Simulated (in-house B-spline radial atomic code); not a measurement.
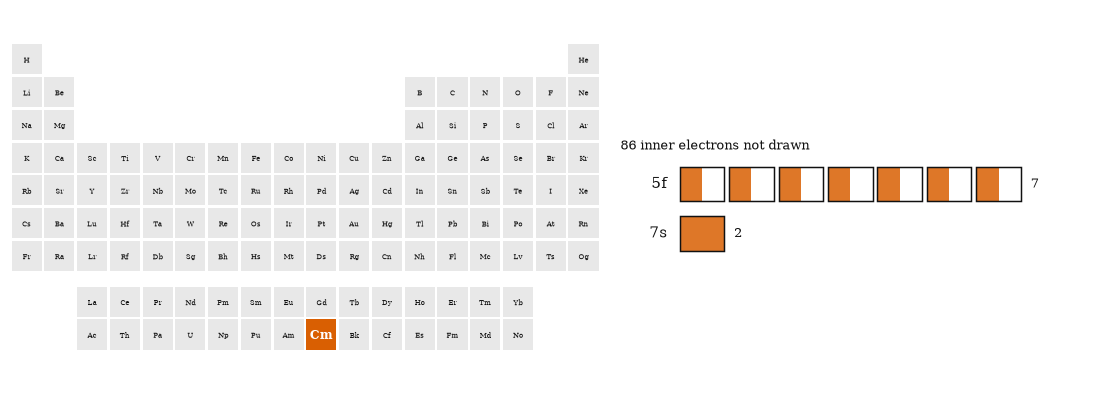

Left, the place of curium in the periodic table; right, the outer shells as the input fills them: a box for each of the 2l + 1 orbitals, shaded by the share of the shell that is filled, with the electron count at the right.

Run report: Cm⁺, RPA and GW calculation

- system: Cm⁺, configuration [Rn] 5f7 7s2.
- method: RPA, second-order and SOSEX correlation energies and G0W0 (contour deformation) on a scalar-relativistic (spin-free one-electron X2C) mean field, all electrons, B-spline basis (in-house B-spline radial atomic code)

**Input file**
```
Z = 96
electrons = 95.0
configuration = [Rn] 5f7 7s2
hamiltonian = x2c
method = r2scan
lmax = 9
frozen_shells = 13
highest_empty_level = 1.33
rms_radius = 5.815319278795736
spin_polarised = True
box_radius = 23.78
intervals = 69
```

The run was one of a batch that the task file lists, launched with:
```bash
python <driver script> task.json out
```

The program writes its results to a structured record and prints no log; tables and figures of this report are taken from that record.

**Outcome**

- outcome: refused by the program
- hardware: 1 thread of Arm Neoverse V1, 24 GiB of memory available, shared host

**Diagnosis**

The program refused the input; the driver noted: an empty level lies below or at an occupied one.

Cost: the calculation behind this lasted 0.5 s of wall time on one thread of Arm Neoverse V1. The machine was shared with other jobs, which can slow a run.
